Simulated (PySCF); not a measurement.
## Excited-state calculation, with input and output: C₃H₅NOSi

C₃H₅NOSi, SMILES O=CC1=N[SiH2]C1, computed with TDDFT CAM-B3LYP/def2-SVPD, vertical, gas phase, core orbitals frozen in the response (PySCF 2.14.0).

The geometry comes from this level: PBE0-D3(BJ)/def2-SVP.

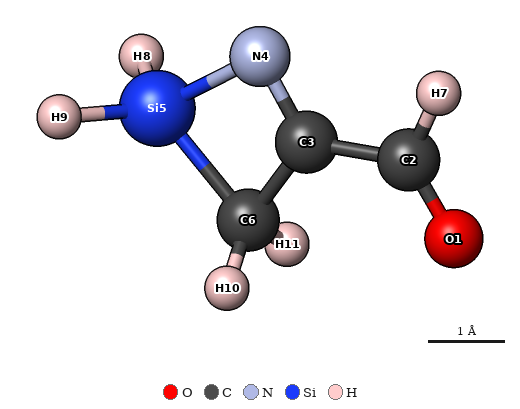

*The structure (ball-and-stick view, seen at a tilt; atoms are numbered from 1 in the order of the input).*

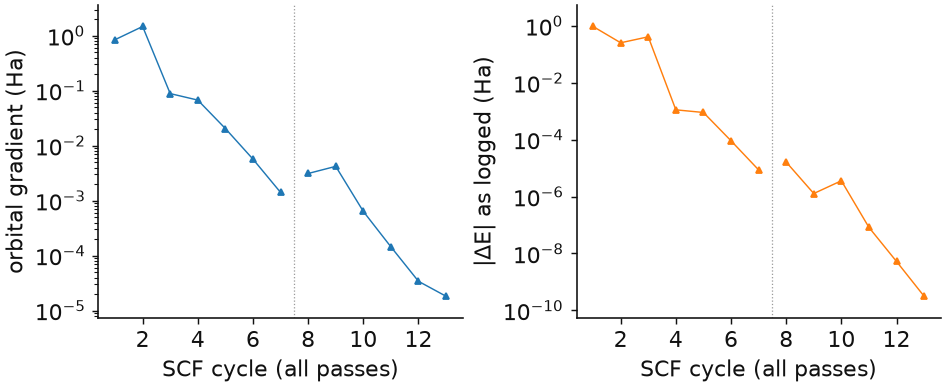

*Convergence of the self-consistent field: orbital gradient and size of the energy change against the SCF cycle. The dotted line marks the change from a coarse to the final integration grid.*

The first 7 cycles use a coarse grid, the final grid takes over at cycle 8, and the field converges after 13 cycles in all.

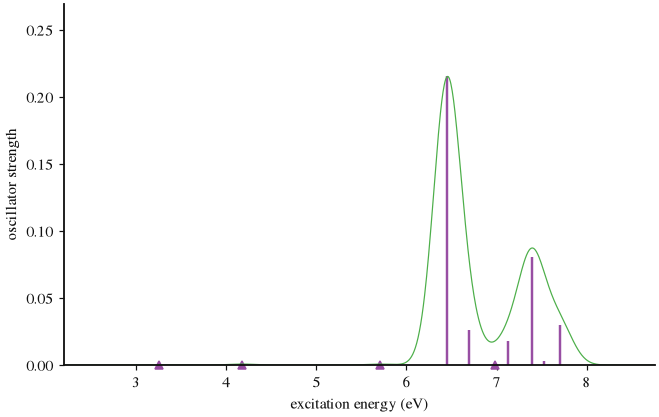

*Computed excitations as sticks (degenerate states added up, dark ones marked on the axis), with a Gaussian envelope of 0.35 eV full width at half maximum, scaled to the tallest.*

Of the 10 states the lowest lies at 3.25 eV (f = 0.000); the strongest line is at 6.45 eV, or 192 nm (f = 0.215).

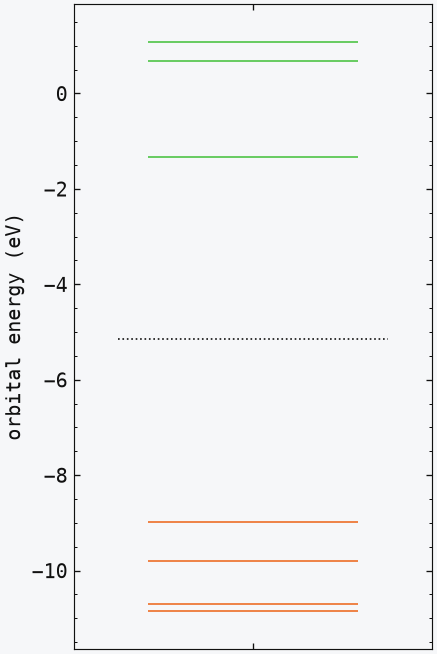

*Orbital energies near the frontier; the dotted line parts filled from empty levels, and levels within 0.02 eV of each other stand side by side.*

Highest filled −8.98 eV, lowest empty −1.33 eV, 7.65 eV apart.

The input that produced these results follows, with the program's output.

Input file
```
{"job": {"kind": "uv", "xc": "CAM-B3LYP", "basis": "def2-SVPD", "ip": true}, "charge": 0, "multiplicity": 1}
O     -2.240623    -1.552473    -0.281943
C     -1.837221    -0.766092     0.532429
C     -0.505251    -0.090414     0.415664
N     -0.081670     0.735107     1.311535
Si     1.432972     0.939618     0.340253
C      0.467718    -0.297299    -0.730531
H     -2.413758    -0.472077     1.443914
H      2.667926     0.464316     1.025847
H      1.633555     2.320329    -0.184143
H      0.079146     0.028214    -1.707574
H      0.835708    -1.329892    -0.826943
```

The first line tells a small driver script what to run in PySCF; the rest is the geometry in Å.

Launched with:
```bash
OMP_NUM_THREADS=1 python <driver script> task.json out
```

Output
```
coarse grid: 10136 points
cycle   1  E = -536.1371017940  dE =  9.488e-01  |g| = 8.484e-01  |ddm| = 4.872e+00
cycle   2  E = -535.8831095729  dE =  2.540e-01  |g| = 1.474e+00  |ddm| = 3.076e+00
cycle   3  E = -536.2947861404  dE = -4.117e-01  |g| = 8.867e-02  |ddm| = 1.947e+00
cycle   4  E = -536.2959042282  dE = -1.118e-03  |g| = 6.755e-02  |ddm| = 3.565e-01
cycle   5  E = -536.2968069027  dE = -9.027e-04  |g| = 2.051e-02  |ddm| = 1.488e-01
cycle   6  E = -536.2968983894  dE = -9.149e-05  |g| = 5.698e-03  |ddm| = 4.438e-02
cycle   7  E = -536.2969070735  dE = -8.684e-06  |g| = 1.414e-03  |ddm| = 1.259e-02
final grid: 94616 points
cycle   8  E = -536.3822274830  dE = -1.633e-05  |g| = 3.123e-03  |ddm| = 5.326e-02
cycle   9  E = -536.3822262019  dE =  1.281e-06  |g| = 4.211e-03  |ddm| = 1.050e-02
cycle  10  E = -536.3822297994  dE = -3.597e-06  |g| = 6.380e-04  |ddm| = 5.340e-03
cycle  11  E = -536.3822298820  dE = -8.263e-08  |g| = 1.447e-04  |ddm| = 8.908e-04
cycle  12  E = -536.3822298872  dE = -5.241e-09  |g| = 3.414e-05  |ddm| = 3.486e-04
cycle  13  E = -536.3822298875  dE = -3.140e-10  |g| = 1.825e-05  |ddm| = 8.271e-05
converged SCF energy = -536.3822298875

Static polarisability (au): isotropic 68.540, principal 51.460 64.006 90.153

Singlet excitations
state   eV       nm        f      main configurations
  1   3.2523    381.2   0.00022   H->L 0.94
  2   4.1783    296.7   0.00074   H-1->L 0.84
  3   5.7025    217.4   0.00072   H-3->L 0.80, H-1->L 0.10
  4   6.4494    192.2   0.21530   H-2->L 0.77, H->L+1 0.13
  5   6.6963    185.2   0.02596   H->L+1 0.67, H-2->L 0.14, H-1->L+1 0.10
  6   6.9790    177.7   0.00084   H->L+4 0.80
  7   7.1235    174.0   0.01786   H->L+2 0.75, H->L+3 0.10
  8   7.3900    167.8   0.08092   H-1->L+1 0.67, H-3->L+1 0.15
  9   7.5275    164.7   0.00328   H-5->L 0.81
 10   7.6996    161.0   0.02954   H-4->L 0.91

Triplet excitations (Tamm-Dancoff, eV): 2.6963 3.5685 4.1969 5.4627
Vertical ionisation energy (delta-SCF) = 9.8361 eV
Vertical electron affinity (delta-SCF) = 0.5775 eV
```

Results in brief

| quantity | value |
| --- | --- |
| outcome | converged |
| total energy | −536.382230 hartree |
| HOMO | −8.98 eV |
| LUMO | −1.33 eV |
| dipole moment | 2.40 D |
| mean polarisability | 68.54 a.u. |
| vertical ionisation energy | 9.84 eV |
| vertical electron affinity | 0.58 eV |
| lowest singlet excitation | 3.25 eV |
| hardware | 1 CPU thread, shared host |
| wall time | 79 s |
| peak memory | 0.86 GiB |

Hardware used: one thread of AMD EPYC 7R43. The machine was shared with other jobs.
